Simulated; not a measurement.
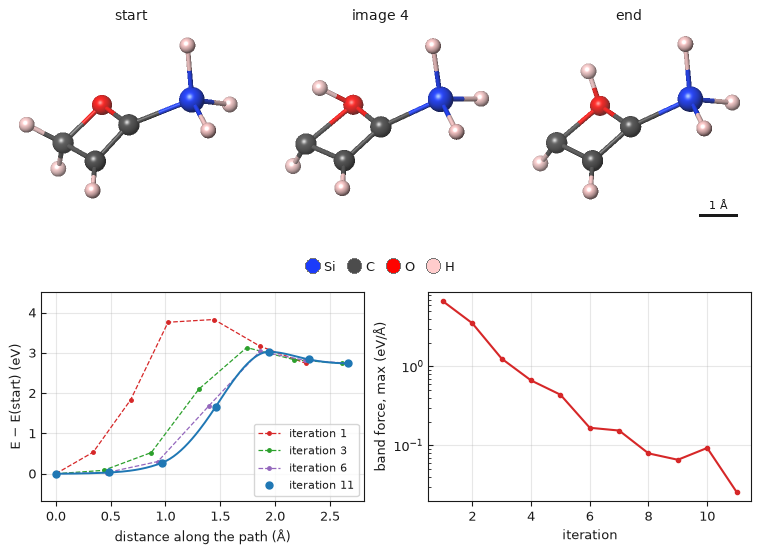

NEB run on C3H6OSi. Images are numbered from 0 (start) to 6 (end). The plot follows the band through its iterations. Style: ball-and-stick. Shown from a free direction.

Computed with RKS B3LYP-D4/def2-SVP. Set-up: 5 movable images; climbing image; force threshold 0.03 eV/Å; iteration limit 60; starting path through a guess of the saddle point.

How did the profile develop, and is the result final?

The result is final at these settings. The band converged in 11 iterations. The largest component of the band force went from 6.7 to 0.026 eV/Å. The climbing image converged on the top of the path. Its vibrational analysis gives one imaginary mode (1052i cm⁻¹), as a transition state must have. The first iteration put the highest image at 3.83 eV. The energy climbs by 3.03 eV to image 4 and then falls by 0.29 eV, so the end point sits at +2.74 eV.

Wall times: B3LYP-D4/def2-SVP vibrational analysis, 70 s; B3LYP-D4/def2-SVP path search (11 atoms), 90 s. They ran on 2 threads of AMD EPYC 9R14 (Zen 4). Each time covers all that its run computed. The hosts were shared, and the program was a development build.
